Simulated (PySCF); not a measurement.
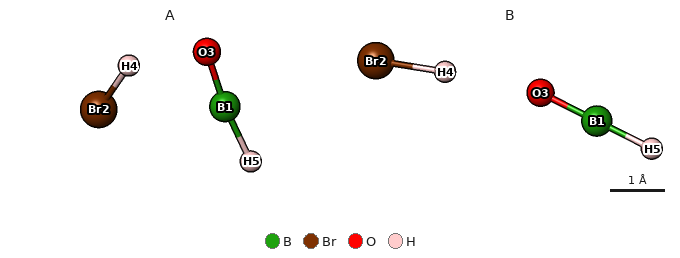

Two geometries of BH2OBr (started from a transition state, displaced along its imaginary mode), drawn at one scale. One is the start of a relaxation, the other its converged end. A ball-and-stick model, seen at a tilt.

Computed with RKS PBE0-D4/def2-TZVP, density fitting in PySCF. 

Question: Which geometry has the lower energy?

Answer: Structure B is the relaxed one. Br2 moves most after the best rigid fit: 1.49 Å. Largest moves by element: Br 1.49 Å, H 1.41 Å, O 0.96 Å, B 0.67 Å. Some distances before and after: B1–Br2 2.716 → 4.552 Å, Br2–H4 1.311 → 1.432 Å, B1–H5 1.202 → 1.172 Å, B1–O3 1.180 → 1.199 Å. Bond angles that change, for instance: O3–B1–H5 171.9° → 179.9°. After 37 geometry steps the energy has fallen by 15.5 kcal/mol.

Time and hardware: the PBE0-D4/def2-TZVP run behind this (5 atoms in its input) took 1.9 min of wall time on 4 threads of AMD EPYC 7B13. The host was shared with other jobs.
